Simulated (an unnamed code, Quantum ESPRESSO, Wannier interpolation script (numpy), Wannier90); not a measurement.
# Spin Hall response of free-standing triangular Mo monolayer, spacing 3.069 A, part 2 of 2

How well does free-standing triangular Mo monolayer, spacing 3.069 A turn a charge current into a spin current?

Quantum ESPRESSO and Wannier90; PBE, plane waves, spinors with spin–orbit coupling; Wannier interpolation.

So far. Step 2 (Self-consistent run): The moments are lost.

## (7) Check of the interpolation

Level of this step: PBE plane-wave DFT on spinors with spin-orbit coupling, PseudoDojo norm-conserving fully relativistic potentials; Wannier interpolation (Wannier90).

Before any sum the model is held against the path.

w.win

```
(the same file with)
geninterp = true
```

On the command line:

```sh
OMP_NUM_THREADS=1 postw90.x w > geninterp.out
```

Log:

```text
[excerpt: banners, tables of k-points and intermediate centres left out]
                                    SYSTEM
                                    ------
                              Lattice Vectors (Ang)
                    a_1     3.069000   0.000000   0.000000
                    a_2    -1.534500   2.657832   0.000000
                    a_3     0.000000   0.000000  14.000000
                   Unit Cell Volume:     114.19641  (Ang^3)
                        Reciprocal-Space Vectors (Ang^-1)
                    b_1     2.047307   1.182013  -0.000000
                    b_2     0.000000   2.364027   0.000000
                    b_3     0.000000  -0.000000   0.448799
 *----------------------------------------------------------------------------*
 |   Site       Fractional Coordinate          Cartesian Coordinate (Ang)     |
 +----------------------------------------------------------------------------+
 | mo   1   0.00000   0.00000   0.50000   |    0.00000   0.00000   7.00000    |
 *----------------------------------------------------------------------------*
 *-------------------------------- POSTW90 -----------------------------------*
 |  Number of Wannier Functions               :                18             |
 |  Number of electrons per state             :                 1             |
 |  Scissor shift applied to conduction bands :             0.000             |
 |  Number of valence bands                   :       not defined             |
 |  Fermi energy (eV)                         :             0.000             |
 |  Output verbosity (1=low, 5=high)          :                 1             |
 |  Timing Level (1=low, 5=high)              :                 1             |
 |  Optimisation (0=memory, 3=speed)          :                 3             |
[... cut ...]
 *----------------------------------------------------------------------------*
 *----------------------------------------------------------------------------*
 *------------------------Generic Band Interpolation--------------------------*
 |  Compute Properties at given k-points      :                 T             |
 |  Calculate band gradients                  :                 F             |
 |  Write data into a single file             :                 T             |
 *----------------------------------------------------------------------------*
 *---------------------------------- K-MESH ----------------------------------*
 +----------------------------------------------------------------------------+
 |                    Distance to Nearest-Neighbour Shells                    |
 |                    ------------------------------------                    |
 |          Shell             Distance (Ang^-1)          Multiplicity         |
 |          -----             -----------------          ------------         |
 +----------------------------------------------------------------------------+
 | The b-vectors are chosen automatically                                     |
 | The following shells are used:                       1,  2                 |
 +----------------------------------------------------------------------------+
 |                        Shell   # Nearest-Neighbours                        |
 |                        -----   --------------------                        |
 |                          1               2                                 |
 |                          2               6                                 |
 +----------------------------------------------------------------------------+
 | Completeness relation is fully satisfied [Eq. (B1), PRB 56, 12847 (1997)]  |
 +----------------------------------------------------------------------------+
 |                  b_k Vectors (Ang^-1) and Weights (Ang^2)                  |
 |                  ----------------------------------------                  |
 |            No.         b_k(x)      b_k(y)      b_k(z)        w_b           |
 |            ---        --------------------------------     --------        |
 +----------------------------------------------------------------------------+
 |                           b_k Directions (Ang^-1)                          |
 |                           -----------------------                          |
 |            No.           x           y           z                         |
 |            ---        --------------------------------                     |
 +----------------------------------------------------------------------------+
 Reading restart information from file w.chk :
 written on   at 19:43:55 ... done
 *---------------------------------------------------------------------------*
 |                      Generic Band Interpolation routines                  |
 *---------------------------------------------------------------------------*
 |                                All done.                                  |
 *---------------------------------------------------------------------------*
 All done: postw90 exiting
```

Wannier model against the run's bands. The electronic bands at the labelled points (eV, zero at the Fermi level; # counts the bands kept):

```csv
point,#3,#4,#5,#6,#7,#8,#9,#10
Γ,-0.92,-0.92,-0.21,-0.21,-0.02,-0.02,1.01,1.01
M,-1.53,-1.53,0.42,0.42,0.92,0.92,2.47,2.47
K,-0.67,-0.67,-0.59,-0.59,-0.53,-0.53,0.56,0.56
Γ,-0.92,-0.92,-0.21,-0.21,-0.02,-0.02,1.01,1.01
```

The same for DFT:

```csv
point,#3,#4,#5,#6,#7,#8,#9,#10
Γ,-0.92,-0.92,-0.21,-0.21,-0.02,-0.02,1.01,1.01
M,-1.50,-1.50,0.43,0.43,0.90,0.90,2.39,2.39
K,-0.69,-0.69,-0.60,-0.60,-0.55,-0.55,0.55,0.55
Γ,-0.92,-0.92,-0.21,-0.21,-0.02,-0.02,1.01,1.01
```

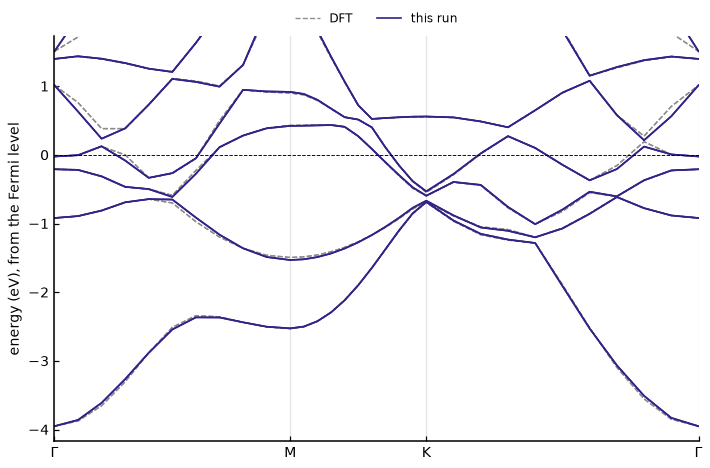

Electronic bands along the path; dashed: DFT.

Read from the output:

```yaml
miss_along_the_path_near_the_fermi_energy_r_m_s: 0.0255 eV
miss_along_the_path_near_the_fermi_energy_largest: 0.1474 eV
```

## (8) Sums over the zone

The spin Berry curvature peaks sharply where spin–orbit coupling splits states near the Fermi energy, so the sum is repeated on finer meshes, and a temperature smooths the occupation step.

A script takes Wannier90's subspace and gauge as they are, with no iterations of its own, and reads the exact spin matrices. Pairs of states closer than 0.02 eV are damped in the spin and orbital sums (the key broadening serves the optics alone). Meshes are rounded to multiples of the Wannier mesh, and the results are averaged over the point group, which imposes its zeros and equalities. The key l_leaves_out drops the listed p shells from the orbital operator. The cell holds 14.0 Å along the normal, vacuum included. Logs give S/cm of that cell; tables and results give the sheet's conductance, and components with a current or field along the normal have no meaning. The axis is that of the majority spin, which the programs print as a positive magnetization.

berry.in

```
seed = w
model = wannier90
reduce_mesh = true
fermi_energy = -1.09316
temperature = 300
threads = 2
electrons = 6
meshes = 60 60 1  130 130 1  195 195 1
outer_window = -5.25 26.16
frozen_window = -5.25 1.91
l_leaves_out = 2  # p shells of the metals
broadening = 0.1
```

On the command line:

```sh
python berry.py berry.in
```

Log:

```text
Wannier interpolation of Berry-phase quantities

 bands 81, functions 18, k-points 25 (5 5 1), neighbours 8
 states in the outer window: 76 to 78; frozen: 10 to 14
 subspace: Omega_I = 19.9726 A^2 [...]; least singular value of the projections 9.91e-02; [...]; share on the trial orbitals 0.9827
 total spread 33.4858 A^2
   n      centre (A)                     spread (A^2)
   1    0.0000    0.0000    7.0000     2.5847
   2    0.0000    0.0000    7.0000     2.5847
   3    0.0000    0.0000    7.0000     2.7345
   4    0.0000    0.0000    7.0000     2.7344
   5    0.0000    0.0000    7.0000     2.9498
   6    0.0000    0.0000    7.0000     2.9497
[...]
sums are averaged over 48 operations of the point group (24 with time reversal)
 Fermi level of the model for 6 electrons at 300 K: -1.1093 eV (-16 meV from the typed one)
 model ready after 1 s

 anomalous Hall conductivity at the Fermi level (S/cm)
   mesh            T = 0: yz          zx          xy    |  T: yz          zx          xy       seconds   points summed
   60   60    1          0.0         0.0         0.0  |         0.0         0.0         0.0       0.9      3600
  130  130    1          0.0         0.0         0.0  |         0.0         0.0         0.0       0.5      1750
  195  195    1          0.0         0.0         0.0  |         0.0         0.0         0.0       0.9      3675
 mesh 60 60 1: spin Hall z:xy x:yz y:zx    -255.4      -0.6      -0.4; orbital    1307.7    -388.6     692.6; Nernst   0.000   0.000   0.000
 mesh 130 130 1: spin Hall z:xy x:yz y:zx    -256.0      -0.6      -0.4; orbital    1306.5    -388.7     692.3; Nernst   0.000   0.000   0.000
 mesh 195 195 1: spin Hall z:xy x:yz y:zx    -255.8      -0.6      -0.4; orbital    1306.8    -388.6     693.4; Nernst   0.000   0.000   0.000
 largest part removed by the averaging on the shifted mesh 60 60 1 (noise of model and mesh): ahc 0, shc 1, ohc 10

 at the Fermi level, T = 300 K: states below 6.000, density of states 2.956 /eV a cell
[...]
plasma energies xx yy zz (eV):    4.555    4.555    0.000
[...]
spin Hall conductivity ((hbar/e) S/cm); rows current, columns field
   x         0.0        0.0        0.0
             0.0        0.0       -0.6
             0.0        0.4        0.0
   y         0.0        0.0        0.6
             0.0        0.0        0.0
            -0.4        0.0        0.0
   z         0.0     -255.8        0.0
           255.8        0.0        0.0
             0.0        0.0        0.0
 orbital (atom-centred) Hall conductivity ((hbar/e) S/cm); rows current, columns field
   x         0.0        0.0        0.0
             0.0        0.0     -388.6
             0.0     -693.4        0.0
   y         0.0        0.0      388.6
             0.0        0.0        0.0
           693.4        0.0        0.0
   z         0.0     1306.8        0.0
         -1306.8        0.0        0.0
             0.0        0.0        0.0
[...]
done after 3 s
```

The job ended after 3.5 s (2 threads; peak memory 0.16 GiB; 5.9 s of CPU time).

The model follows the run's bands within 1.5 eV of the Fermi energy to 26 meV r.m.s. and 147 meV at worst, inside the 50 and 400 meV that were set as limits.

On the meshes from coarse to fine the spin Hall component z:xy at 300 K reads -0.923, -0.925 and -0.924 (hbar/e) e²/h. The last step changes it by under 1 %, so at the Fermi energy the sum has settled for this model.

T = 300 K, mesh [195, 195, 1]. The spin Hall conductivity, z:xy by shift of the Fermi energy, zero at the neutral filling:

```csv
shift of the Fermi energy (eV),"spin Hall conductivity, z:xy ((hbar/e) e²/h)"
-1.4,-0.188
-1.2,-1.48
-1.0,0.24
-0.8,0.405
-0.6,-0.560
-0.4,-0.789
-0.2,-1.19
0.0,-0.924
0.2,0.006
0.4,0.193
0.6,0.0990
0.8,-0.119
1.0,-0.081
1.2,0.01000
1.4,0.162
```

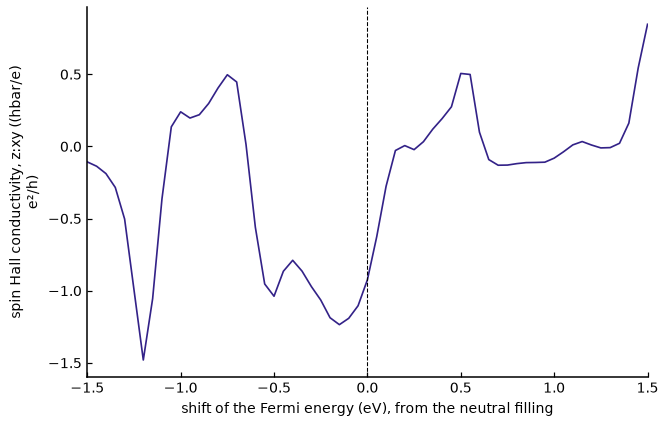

Spin Hall conductivity, z:xy against shift of the Fermi energy.

## (9) Spin Hall conductivity by postw90

postw90 gives one component by its own formula, as a check of size and sign.

w.win

```
(the same file with)
berry = true
berry_task = shc
shc_method = qiao
berry_kmesh = 60 60 1
shc_alpha = 1
shc_beta = 2
shc_gamma = 3
kubo_adpt_smr = false
kubo_smr_fixed_en_width = 0.05
fermi_energy_min = -2.0932
fermi_energy_max = -0.0932
fermi_energy_step = 0.1
```

On the command line:

```sh
OMP_NUM_THREADS=1 mpirun -n 2 postw90.x w > shc.out
```

Log:

```text
[excerpt: banners, tables of k-points and intermediate centres left out]
                                    SYSTEM
                                    ------
                              Lattice Vectors (Ang)
                    a_1     3.069000   0.000000   0.000000
                    a_2    -1.534500   2.657832   0.000000
                    a_3     0.000000   0.000000  14.000000
                   Unit Cell Volume:     114.19641  (Ang^3)
                        Reciprocal-Space Vectors (Ang^-1)
                    b_1     2.047307   1.182013  -0.000000
                    b_2     0.000000   2.364027   0.000000
                    b_3     0.000000  -0.000000   0.448799
 *----------------------------------------------------------------------------*
 |   Site       Fractional Coordinate          Cartesian Coordinate (Ang)     |
 +----------------------------------------------------------------------------+
 | mo   1   0.00000   0.00000   0.50000   |    0.00000   0.00000   7.00000    |
 *----------------------------------------------------------------------------*
 *-------------------------------- POSTW90 -----------------------------------*
 |  Number of Wannier Functions               :                18             |
 |  Number of electrons per state             :                 1             |
 |  Scissor shift applied to conduction bands :             0.000             |
 |  Number of valence bands                   :       not defined             |
 |  Fermi energy     :      21 steps from   -2.093 to   -0.093 eV             |
 |  Output verbosity (1=low, 5=high)          :                 1             |
 |  Timing Level (1=low, 5=high)              :                 1             |
 |  Optimisation (0=memory, 3=speed)          :                 3             |
[... cut ...]
 | Completeness relation is fully satisfied [Eq. (B1), PRB 56, 12847 (1997)]  |
 +----------------------------------------------------------------------------+
 |                  b_k Vectors (Ang^-1) and Weights (Ang^2)                  |
 |                  ----------------------------------------                  |
 |            No.         b_k(x)      b_k(y)      b_k(z)        w_b           |
 |            ---        --------------------------------     --------        |
 +----------------------------------------------------------------------------+
 |                           b_k Directions (Ang^-1)                          |
 |                           -----------------------                          |
 |            No.           x           y           z                         |
 |            ---        --------------------------------                     |
 +----------------------------------------------------------------------------+
 Reading restart information from file w.chk :
 written on   at 19:43:55 ... done
 Reading overlaps from w.mmn in get_AA_R
 Computed and read Wannier centres different. This can happen for guiding_centres=T
 Reading spin matrices from w.spn in get_SS_R : Created
 Reading spin matrices from w.spn in get_SHC_R : Created
 Reading overlaps from w.mmn in get_SHC_R
 Properties calculated in module  b e r r y
   * Spin Hall Conductivity
     Qiao's SHC (Phys.Rev.B 98.214402)
     Fermi energy scan
 Calculation started
 Interpolation grid: 60 60 1
 Using fixed smearing
       fixed smearing width    0.050 eV
 Output data files related to Spin Hall conductivity:
   * w-shc-fermiscan.dat
 All done: postw90 exiting
```

Hardware: 2 MPI ranks.

T = 0 K, mesh [60, 60, 1]. Spin Hall conductivity, z:xy against shift of the Fermi energy, zero at the Fermi energy typed for the model:

```csv
shift of the Fermi energy (eV),"spin Hall conductivity, z:xy ((hbar/e) e²/h)"
-1.000,0.059
-0.900,0.175
-0.800,0.339
-0.700,-0.355
-0.600,-0.262
-0.500,-0.741
-0.400,-0.609
-0.300,-0.882
-0.200,-1.25
-0.100,-1.12
0.000,-0.815
0.100,-0.402
0.200,0.098
0.300,0.067
0.400,0.296
0.500,0.37
0.600,-0.119
0.700,-0.087
0.800,-0.065
0.900,-0.053
1.000,-0.011
```

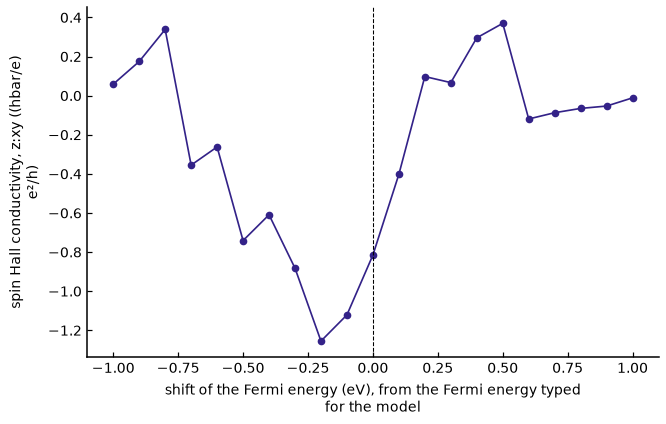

Spin Hall conductivity, z:xy against shift of the Fermi energy.

The scan is centred on the Fermi energy typed for the model. At zero temperature and on this coarse mesh it is a rough check: at zero shift it gives -0.815 against -0.924 from the script's dense sum, whose Fermi energy is moved by -16 meV.

## (10) By hand

The log gives -255.8 (ħ/e) × S/cm for a cell 14.00 Å high. A sheet's conductance is that value times the height: -255.8 S/cm × 14.00×10⁻⁸ cm = -3.581×10⁻⁵ S. One quantum is e²/h = 3.874×10⁻⁵ S, so the sheet carries -0.924 (ħ/e) × e²/h, whatever the vacuum.

## (11) Outcome

```json
{
 "state": "non-magnetic",
 "spin Hall conductivity z:xy (spin:current,field) at 300 K": "-0.924 (hbar/e) e²/h",
 "Wannier functions": "18, miss along the path 26 meV r.m.s. near the Fermi energy"
}
```

What this shows: The spin Hall conductivity z:xy is -0.924 (hbar/e) e²/h. Within ±1.0 eV this spin Hall component is largest in size, about -1.2, with the Fermi energy shifted by -0.15 eV, and it changes sign in that range; away from zero shift the mesh wasn't checked. Only the intrinsic part is computed; wherever there are carriers, scattering adds side-jump and skew parts of either sign. The typed moments were lost or fell under 0.15 μB, so the values are those of a state taken as non-magnetic. The atoms were not relaxed.

[Logs and program files are shortened in this print: banners, set-up blocks, solver, clock and traceback lines can be left out without a mark of their own.]

[Logs are printed without paths, hosts, clocks, repeated set-up lines and the standing remarks that a program may print on its own settings, such as how far it seeks lower states.]

[Hosts, paths, dates, database ids (printed as entryN), source tags and the programs' standing remarks are cut or masked in the printed files.]

[Where a cell is said to come from a database of computed structures, the database is the Materials Project.]

[Lattice constants of own cells that a recipe calls measured were typed without a cited source.]

[This study's Quantum ESPRESSO runs used version 7.5.]
